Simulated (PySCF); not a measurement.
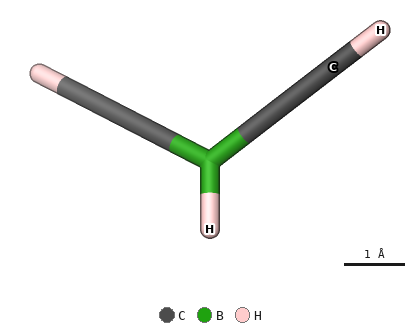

Figure 1. The structure (stick view, seen at a tilt). Bond lengths as drawn: B–C 1.50 Å, B–H 1.17 Å, C–C 1.21 Å and C–H 1.05 Å.

# Single-point calculation, with input and output: C$_{4}$H$_{3}$B

- system: C$_{4}$H$_{3}$B, SMILES C#CBC#C
- method: RPA (BLYP)/6-31G*, RKS (PySCF 2.14.0)

The geometry comes from this level: GFN2-xTB.

Input (calc.py)
```python
from pyscf import gto, dft
from pyscf.gw.rpa import RPA

system = gto.M(
    atom='''
C        0.041030       1.945390       1.388390
C        0.393200       0.985860       0.748600
B        0.837240      -0.212670      -0.044780
C       -0.199060      -1.034970      -0.761400
C       -1.028900      -1.694440      -1.336390
H       -0.263480       2.783230       1.947260
H        1.971960      -0.502160      -0.102500
H       -1.751990      -2.270240      -1.839170
''',
    verbose=3,
    basis='6-31g*',
    max_memory=1860,
)

mf = dft.RKS(system, xc='blyp')
mf.grids.level = 4
mf.conv_tol = 0.01
mf.kernel()

rpa = RPA(mf, frozen=5)
rpa.kernel()
e_exx = mf.to_hf().energy_tot(mf.make_rdm1())
energy = e_exx + rpa.e_corr
print(f'total energy: {energy:.8f} hartree')
```

Run on 1 thread of Arm Neoverse V1, 24 GiB of memory available, shared host.

Launch command:
```bash
OMP_NUM_THREADS=1 python calc.py
```

Output
```
converged SCF energy = -178.865494740875
E(RPA) = -178.630300914552  E_corr = -0.883678779354395  E_hf = -177.746622135197
total energy: -178.62729679 hartree
```

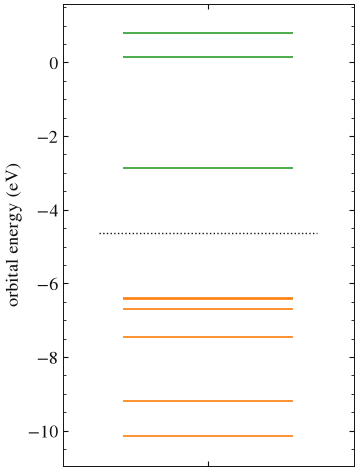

Figure 2. Orbital energies near the frontier (SCF reference); the dotted line parts filled from empty levels, and levels within 0.02 eV of each other stand side by side. Highest filled −6.39 eV, lowest empty −2.86 eV, 3.53 eV apart.

Summary

```tsv
quantity	value
outcome	converged
total energy	−178.627297 hartree
SCF energy	−178.865495 hartree
correlation energy	−0.883679 hartree
basis functions	76
HOMO of the SCF reference	−6.39 eV
LUMO of the SCF reference	−2.86 eV
wall time	7.5 s
peak memory	0.37 GiB
```
